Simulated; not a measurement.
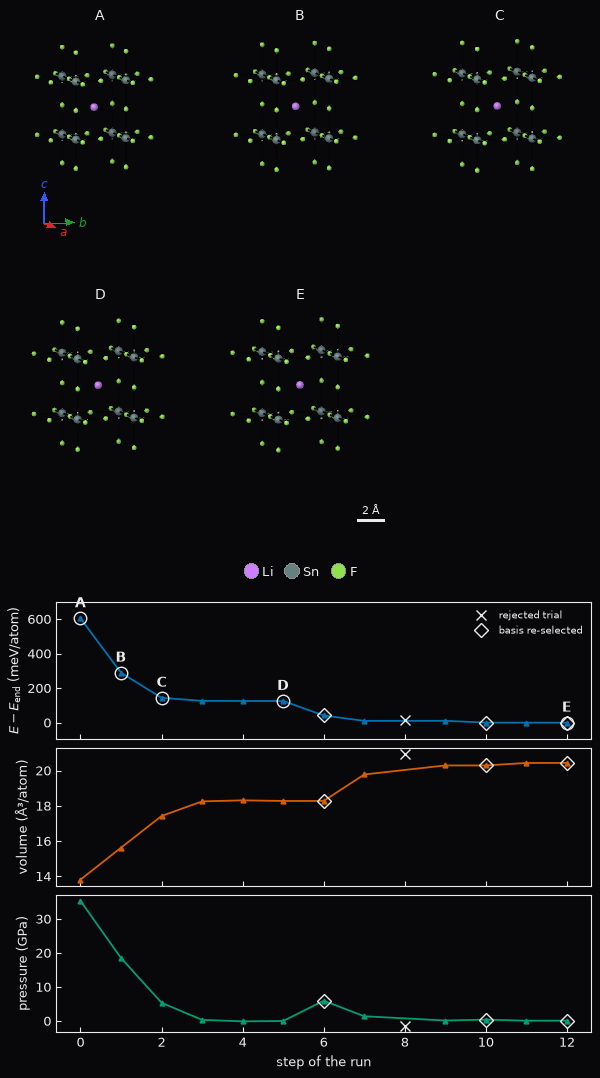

Frames of a relaxation of crystalline LiSnF3 (a generated structure, set up in P4/mmm) (coarse preliminary run), marked on the history of the run. A ball-and-stick model of the cell of the calculation, seen slightly off an axis.

All numbers below come from DFT PBE, scalar-relativistic, plane waves, PAW.

The input:
```yaml
crystal:
  lattice:
    - [3.94640871, 0.0, 0.0]
    - [0.0, 3.94640871, 0.0]
    - [0.0, 0.0, 4.43520379]
  atoms:
    - { symbol: Li, position: [0.5, 0.5, 0.5] }
    - { symbol: Sn, position: [0.0, 0.0, 0.0] }
    - { symbol: F, position: [0.0, 0.0, 0.5] }
    - { symbol: F, position: [0.0, 0.5, 0.0] }
    - { symbol: F, position: [0.5, 0.0, 0.0] }
basis:
  ecutwfc: 420
kpoints:
  mp_grid: { grid: [4, 4, 4] }
hamiltonian:
  xc: pbe
scf:
  occupations: { method: gaussian, width: 0.1 }
  lower_state_search: "off"
output:
  forces: true
  stress: true
  eigenvalues: true
relax:
  adjacent_minimum: "off"
  f_tol: 0.04
  max_steps: 70
  cell: { stress_tol: 0.4 }
```

Launched with:
```bash
dft run input.yaml --threads 1 --pin off --max-ram 2048MiB --backend cpu --events-out ev --progress --plain --runs-dir out
```

### What happens along the run?

No atom moves by more than 0.005 Å relative to the cell. The volume changes by +47.9 %, with a = b 3.946 → 4.672 Å (+18.4 %), c 4.435 → 4.682 Å (+5.6 %). Among the contacts that change: Sn2–F4 1.973 → 2.336 Å, Sn2–F3 2.218 → 2.341 Å. The space group (tolerance 0.01 Å) goes from P4/mmm (No. 123) to Pm-3m (No. 221). Over 8 accepted moves (12 points after the start) the energy falls by 604 meV per atom. All forces vanish by symmetry, so only the cell relaxes. Pressure: 35.31 GPa at the start and 0.09 GPa at the end. The line search rejected the trial step at point 8 of the run, counted from 0. The SCF was repeated 3 times at an unchanged geometry on a basis and grid sized afresh for the cell, which shifted the energy by 83.5 meV per atom at most. Energy changes below include the shifts from bases selected anew. From step 0 to 1: volume +13.1 %, energy −315 meV per atom. From step 1 to 2: volume +11.5 %, energy −145 meV per atom. From step 2 to 5: volume +4.9 %, energy −18.6 meV per atom. From step 5 to 12: volume +11.8 %, energy −126 meV per atom.

The PBE cell relaxation behind this (5 atoms in its input) took 32 s on one thread of Arm Neoverse V1, with a peak memory of 0.37 GiB. The host was shared, so the time is rough. The program was a development build.
